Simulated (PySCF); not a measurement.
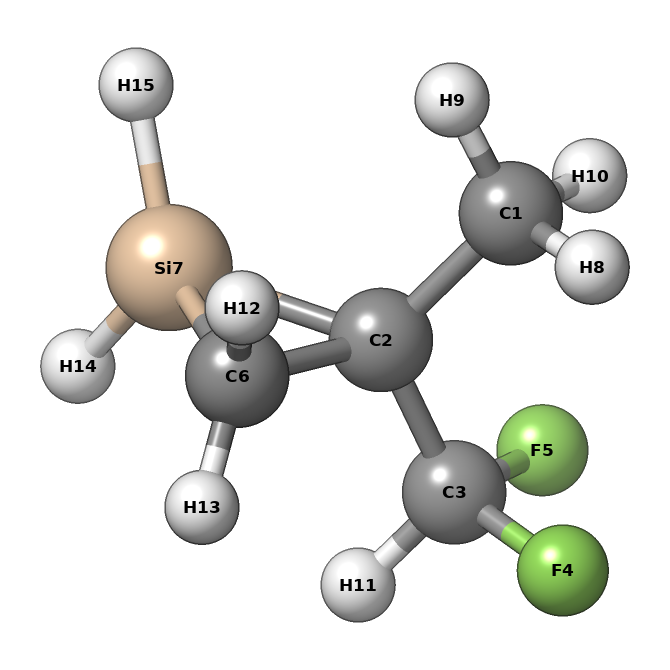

Computed geometry: PBE0-D3(BJ)/def2-SVP optimisation. No frequency run is at hand to confirm it as a minimum. Properties computed with B3LYP/pcJ-1 indirect spin-spin coupling, non-relativistic, gas phase (PySCF 2.14.0). Isotopes: 13C, 19F, 1H, 29Si.

Give the spin–spin coupling constants of these pairs, with the number of bonds between them: C3/F5, C6/Si7, C2/F4, C2/F5, F4/F5, F4/C6, F4/Si7, F5/C6, Si7/H11.

```
    pair  bonds apart  J (Hz)
  C3, F5            1  −297.5
 C6, Si7            1   −23.1
  C2, F4            2    21.0
  C2, F5            2    28.8
  F4, F5            2   228.1
  F4, C6            3     1.0
 F4, Si7            3   −14.9
  F5, C6            3     8.1
Si7, H11            3    −1.4
```

Density functionals are unreliable for couplings to fluorine, so those rows may be far off.

Cost: the B3LYP/pcJ-1 indirect spin-spin coupling run behind this (15 atoms in its input) took 2.1 min on one thread of Arm Neoverse N1, with a peak memory of 1.1 GiB. The host was shared, so the time is rough.
